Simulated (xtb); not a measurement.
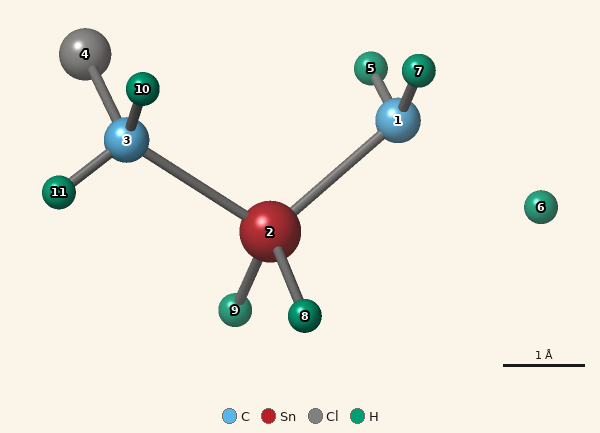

Fig. 1: The structure as given in the input (ball-and-stick view, seen at a tilt; atoms are numbered from 1 in the order of the input). Sticks mark near contacts.

Run report: C₂H₇ClSn, calculation of the molecule and its ions

System: C₂H₇ClSn.
Method: GFN2-xTB (xtb 6.7.1).

Input file (geo.gen):
```
11 C
 C Sn Cl H
   1  1     -0.44464600      1.06108700      0.61447100
   2  2      0.56886200     -0.73799800     -0.01930600
   3  1      1.55584700     -1.66146500      1.70795100
   4  3      0.36151400     -2.02814200      2.95814400
   5  4     -1.16874500      0.81566200      1.38390200
   6  4     -1.47668400      1.98999800     -1.05092600
   7  4      0.27132400      1.76769300      1.02041700
   8  4      1.72371100     -0.45537100     -1.21481500
   9  4     -0.50047600     -1.86264500     -0.65085800
  10  4      2.29049300     -0.99659100      2.15119600
  11  4      2.04439900     -2.59387600      1.44758400
```

Run on 1 thread of Arm Neoverse V2, 24 GiB of memory available, shared host.

Launched with:
```bash
xtb geo.gen --dipole --gfn 2 -c 0 --vipea > xtb.out
```

The program's output:
```
* xtb version 6.7.1
   ID    Z sym.   atoms
    1    6 C      1, 3
    2   50 Sn     2
    3   17 Cl     4
    4    1 H      5-11

           -------------------------------------------------
          |                Calculation Setup                |
           -------------------------------------------------

          program call               : xtb geo.gen --dipole --gfn 2 -c 0 --vipea
          coordinate file            : geo.gen
          omp threads                :                     1

molecular fragmentation (1/2 indicates fragments):
11111211111
# atoms in fragment 1/2:    10     1
 fragment masses (1/2) :      184.23        1.01
CMA distance (Bohr)    :   7.489
constraining FC (au)   :  0.0500

           -------------------------------------------------
          |                 G F N 2 - x T B                 |
           -------------------------------------------------

      * Hamiltonian:
        H0-scaling (s, p, d)           1.850000    2.230000    2.230000
        zeta-weighting                 0.500000
      * Dispersion:
        s8                             2.700000
        a1                             0.520000
        a2                             5.000000
        s9                             5.000000
      * Repulsion:
        kExp                           1.500000    1.000000
        rExp                           1.000000
      * Coulomb:
        alpha                          2.000000
        third order                    shell-resolved
        anisotropic                    true
        a3                             3.000000
        a5                             4.000000
        cn-shift                       1.200000
        cn-exp                         4.000000
        max-rad                        5.000000

          ...................................................
          :                      SETUP                      :
          :.................................................:
          :  # basis functions                  35          :
          :  # atomic orbitals                  33          :
          :  # shells                           17          :
          :  # electrons                        26          :
          :  max. iterations                   250          :
          :  Hamiltonian                  GFN2-xTB          :
          :  restarted?                      false          :
          :  GBSA solvation                  false          :
          :  PC potential                    false          :
          :  electronic temp.          300.0000000     K    :
          :  accuracy                    1.0000000          :
          :  -> integral cutoff          0.2500000E+02      :
          :  -> integral neglect         0.1000000E-07      :
          :  -> SCF convergence          0.1000000E-05 Eh   :
          :  -> wf. convergence          0.1000000E-03 e    :
          :  Broyden damping             0.4000000          :
          :  net charge                          0          :
          :  unpaired electrons                  0          :
          ...................................................

 iter      E             dE          RMSdq      gap      omega  full diag
   1    -13.9494473 -0.139494E+02  0.120E+01    2.61       0.0  T
   2    -13.6414205  0.308027E+00  0.150E+01    2.01       1.0  T
   3    -14.3882998 -0.746879E+00  0.458E+00    2.14       1.0  T
   4    -14.3448462  0.434536E-01  0.256E+00    1.80       1.0  T
   5    -14.3775871 -0.327408E-01  0.187E+00    2.04       1.0  T
   6    -14.3973768 -0.197898E-01  0.714E-01    1.99       1.0  T
   7    -14.3975160 -0.139217E-03  0.541E-01    1.98       1.0  T
   8    -14.3977788 -0.262799E-03  0.208E-01    1.97       1.0  T
   9    -14.3979575 -0.178707E-03  0.486E-02    1.95       1.0  T
  10    -14.3979564  0.116853E-05  0.298E-02    1.95       1.0  T
  11    -14.3979608 -0.445568E-05  0.160E-02    1.95       1.9  T
  12    -14.3979626 -0.176877E-05  0.110E-02    1.95       2.8  T
  13    -14.3979627 -0.841323E-07  0.565E-03    1.95       5.3  T
  14    -14.3979627 -0.175382E-07  0.127E-03    1.95      23.8  T
  15    -14.3979627 -0.158762E-08  0.774E-04    1.95      39.0  T
  16    -14.3979627 -0.347298E-08  0.409E-04    1.95      73.6  T

   *** convergence criteria satisfied after 16 iterations ***

         #    Occupation            Energy/Eh            Energy/eV
      -------------------------------------------------------------
         1        2.0000           -1.0591310             -28.8204
       ...           ...                  ...                  ...
         7        2.0000           -0.4900343             -13.3345
         8        2.0000           -0.4693606             -12.7720
         9        2.0000           -0.4437504             -12.0751
        10        2.0000           -0.4398399             -11.9687
        11        2.0000           -0.4183551             -11.3840
        12        2.0000           -0.4163507             -11.3295
        13        2.0000           -0.3995926             -10.8735 (HOMO)
        14                         -0.3279400              -8.9237 (LUMO)
        15                         -0.2037448              -5.5442
        16                         -0.1485856              -4.0432
        17                         -0.1204010              -3.2763
        18                         -0.1174547              -3.1961
       ...                                ...                  ...
        33                          0.7118655              19.3708
      -------------------------------------------------------------
                  HL-Gap            0.0716525 Eh            1.9498 eV
             Fermi-level           -0.3637663 Eh           -9.8986 eV

 SCC (total)                   0 d,  0 h,  0 min,  0.005 sec
 SCC setup                      ...        0 min,  0.000 sec (  1.078%)
 Dispersion                     ...        0 min,  0.000 sec (  0.737%)
 classical contributions        ...        0 min,  0.000 sec (  0.131%)
 integral evaluation            ...        0 min,  0.001 sec ( 11.128%)
 iterations                     ...        0 min,  0.004 sec ( 65.436%)
 molecular gradient             ...        0 min,  0.001 sec ( 20.416%)
 printout                       ...        0 min,  0.000 sec (  0.888%)

         :::::::::::::::::::::::::::::::::::::::::::::::::::::
         ::                     SUMMARY                     ::
         :::::::::::::::::::::::::::::::::::::::::::::::::::::
         :: total energy             -14.308947746517 Eh    ::
         :: gradient norm              0.062441806298 Eh/a0 ::
         :: HOMO-LUMO gap              1.949765085693 eV    ::
         ::.................................................::
         :: SCC energy               -14.397950210155 Eh    ::
         :: -> isotropic ES            0.006953657386 Eh    ::
         :: -> anisotropic ES         -0.000891754916 Eh    ::
         :: -> anisotropic XC          0.008314392693 Eh    ::
         :: -> dispersion             -0.006873215654 Eh    ::
         :: repulsion energy           0.089002463638 Eh    ::
         :: add. restraining           0.000000000000 Eh    ::
         :: total charge               0.000000000000 e     ::
         :::::::::::::::::::::::::::::::::::::::::::::::::::::

           -------------------------------------------------
          |        vertical delta SCC IP calculation        |
           -------------------------------------------------

 iter      E             dE          RMSdq      gap      omega  full diag
   1    -13.8841678 -0.138842E+02  0.242E+00    1.95       0.0  T
   2    -13.8294027  0.547650E-01  0.264E+00    2.37       1.0  T
   3    -13.8651082 -0.357055E-01  0.220E+00    1.63       1.0  T
   4    -13.8795185 -0.144103E-01  0.206E+00    2.07       1.0  T
   5    -13.8936087 -0.140903E-01  0.119E+00    2.03       1.0  T
   6    -13.9030125 -0.940376E-02  0.872E-01    2.22       1.0  T
   7    -13.9016782  0.133425E-02  0.844E-01    2.18       1.0  T
   8    -13.9042931 -0.261485E-02  0.369E-01    2.23       1.0  T
   9    -13.9045404 -0.247317E-03  0.219E-01    2.22       1.0  T
  10    -13.9046779 -0.137455E-03  0.264E-01    2.23       1.0  T
  11    -13.9046070  0.708365E-04  0.180E-01    2.22       1.0  T
  12    -13.9047411 -0.134105E-03  0.781E-02    2.22       1.0  T
  13    -13.9047860 -0.449069E-04  0.253E-02    2.23       1.2  T
  14    -13.9047853  0.729776E-06  0.167E-02    2.23       1.8  T
  15    -13.9047865 -0.121745E-05  0.906E-03    2.23       3.3  T
  16    -13.9047869 -0.424167E-06  0.303E-03    2.23      10.0  T
  17    -13.9047870 -0.749882E-07  0.629E-04    2.23      47.9  T
  18    -13.9047870 -0.202682E-09  0.697E-04    2.23      43.2  T
     SCC iter.                  ...        0 min,  0.004 sec
     gradient                   ...        0 min,  0.001 sec
------------------------------------------------------------------------
empirical IP shift (eV):    4.8455
delta SCC IP (eV):    8.5745
------------------------------------------------------------------------
           -------------------------------------------------
          |        vertical delta SCC EA calculation        |
           -------------------------------------------------

 iter      E             dE          RMSdq      gap      omega  full diag
   1    -14.5283385 -0.145283E+02  0.343E+00    3.48       0.0  T
   2    -14.5747920 -0.464535E-01  0.453E+00    2.15       1.0  T
   3    -14.6053866 -0.305946E-01  0.280E+00    2.25       1.0  T
   4    -14.6006749  0.471172E-02  0.262E+00    1.92       1.0  T
   5    -14.6069972 -0.632228E-02  0.135E+00    1.96       1.0  T
   6    -14.6120070 -0.500984E-02  0.878E-01    2.07       1.0  T
   7    -14.6121200 -0.112949E-03  0.883E-01    2.02       1.0  T
   8    -14.6132093 -0.108932E-02  0.278E-01    1.96       1.0  T
   9    -14.6133199 -0.110648E-03  0.252E-01    1.97       1.0  T
  10    -14.6135142 -0.194284E-03  0.138E-01    1.91       1.0  T
  11    -14.6135169 -0.269413E-05  0.132E-01    1.91       1.0  T
  12    -14.6135325 -0.155329E-04  0.176E-02    1.91       1.7  T
  13    -14.6135327 -0.210255E-06  0.960E-03    1.91       3.1  T
  14    -14.6135328 -0.175195E-06  0.383E-03    1.91       7.9  T
  15    -14.6135329 -0.247648E-07  0.159E-03    1.91      19.0  T
  16    -14.6135329 -0.496780E-08  0.170E-03    1.91      17.7  T
  17    -14.6135329 -0.481262E-08  0.287E-04    1.91     105.2  T
  18    -14.6135329  0.305178E-11  0.123E-04    1.91     244.2  T
     SCC iter.                  ...        0 min,  0.003 sec
     gradient                   ...        0 min,  0.001 sec
------------------------------------------------------------------------
empirical EA shift (eV):    4.8455
delta SCC EA (eV):    1.0205
------------------------------------------------------------------------
           -------------------------------------------------
          |                Property Printout                |
           -------------------------------------------------

    * Orbital Energies and Occupations

         #    Occupation            Energy/Eh            Energy/eV
      -------------------------------------------------------------
         1        2.0000           -0.9352144             -25.4485
         2        2.0000           -0.5979932             -16.2722
         3        2.0000           -0.4656509             -12.6710
         4        2.0000           -0.3811579             -10.3718
         5        2.0000           -0.3772165             -10.2646
         6        2.0000           -0.3688749             -10.0376
         7        2.0000           -0.3258263              -8.8662
         8        2.0000           -0.2970409              -8.0829
         9        2.0000           -0.2906486              -7.9090
        10        2.0000           -0.2800911              -7.6217
        11        2.0000           -0.2659898              -7.2380
        12        2.0000           -0.2465642              -6.7094
        13        2.0000           -0.1892361              -5.1494
        14        1.0000           -0.1085498              -2.9538 (HOMO)
        15                         -0.0382584              -1.0411 (LUMO)
        16                         -0.0056624              -0.1541
        17                          0.0477465               1.2992
        18                          0.0575604               1.5663
        19                          0.0713610               1.9418
        20                          0.1406670               3.8277
        21                          0.1483025               4.0355
        22                          0.1497682               4.0754
        23                          0.1541078               4.1935
        24                          0.1574681               4.2849
        25                          0.1897537               5.1635
       ...                                ...                  ...
        33                          0.8766126              23.8538
      -------------------------------------------------------------
                  HL-Gap            0.0702915 Eh            1.9127 eV
             Fermi-level           -0.1111485 Eh           -3.0245 eV

     #   Z          covCN         q      C6AA      α(0)
     1   6          2.729    -0.130    31.292     9.158
     2  50          3.767     0.080   331.109    33.183
     3   6          3.611    -0.023    21.504     6.695
     4  17          1.041    -0.287   108.338    15.924
     5   1          0.926    -0.000     3.066     2.738
     6   1          0.000    -0.451   194.850    25.524
     7   1          0.926    -0.008     3.194     2.795
     8   1          0.930    -0.087     5.113     3.536
     9   1          0.932    -0.071     4.646     3.370
    10   1          0.926    -0.014     3.314     2.847
    11   1          0.926    -0.009     3.225     2.808

 Mol. C6AA /au·bohr⁶  :       4111.544220
 Mol. C8AA /au·bohr⁸  :     170947.887497
 Mol. α(0) /au        :        108.578504

Wiberg/Mayer (AO) data.
largest (>0.10) Wiberg bond orders for each atom

 ---------------------------------------------------------------------------
     #   Z sym  total        # sym  WBO       # sym  WBO       # sym  WBO
 ---------------------------------------------------------------------------
     1   6      3.576 --     5      0.974     7      0.974     2      0.861
                             6      0.431     3      0.125     8      0.101
                             9      0.100
     2  50      3.090 --     1      0.861     9      0.771     8      0.763
                             3      0.606
     3   6      3.804 --    11      1.008    10      1.007     4      0.950
                             2      0.606     1      0.125
     4  17      0.969 --     3      0.950
     5   1      1.000 --     1      0.974
     6   1      0.537 --     1      0.431
     7   1      1.000 --     1      0.974
     8   1      0.992 --     2      0.763     1      0.101
     9   1      0.995 --     2      0.771     1      0.100
    10   1      1.000 --     3      1.007
    11   1      1.000 --     3      1.008
 ---------------------------------------------------------------------------

Topologies differ in total number of bonds
Writing topology from bond orders to xtbtopo.mol

molecular dipole:
                 x           y           z       tot (Debye)
 q only:        0.877      -0.527      -0.748
   full:        1.463      -0.968       0.108       4.468
molecular quadrupole (traceless):
                xx          xy          yy          xz          yz          zz
 q only:        7.042       9.122      -3.848      -5.212      13.728      -3.194
  q+dip:        8.028       7.675      -3.457      -2.766      13.812      -4.571
   full:        7.769       8.083      -5.008      -2.211      12.547      -2.760

           -------------------------------------------------
          | TOTAL ENERGY              -14.524517916213 Eh   |
          | GRADIENT NORM               0.063277193711 Eh/α |
          | HOMO-LUMO GAP               1.912727766662 eV   |
           -------------------------------------------------

------------------------------------------------------------------------
------------------------------------------------------------------------
 total:
 *  cpu-time:     0 d,  0 h,  0 min,  0.022 sec
 * ratio c/w:     1.000 speedup
 SCF:
 *  cpu-time:     0 d,  0 h,  0 min,  0.016 sec
 * ratio c/w:     1.000 speedup
```

Standard error:
```
normal termination of xtb
```

Summary:

```tsv
quantity	value
outcome	converged
electrons treated	26
total energy	−14.308948 hartree
dispersion energy	−0.006873 hartree
basis functions	35
peak memory	0.074 GiB
```
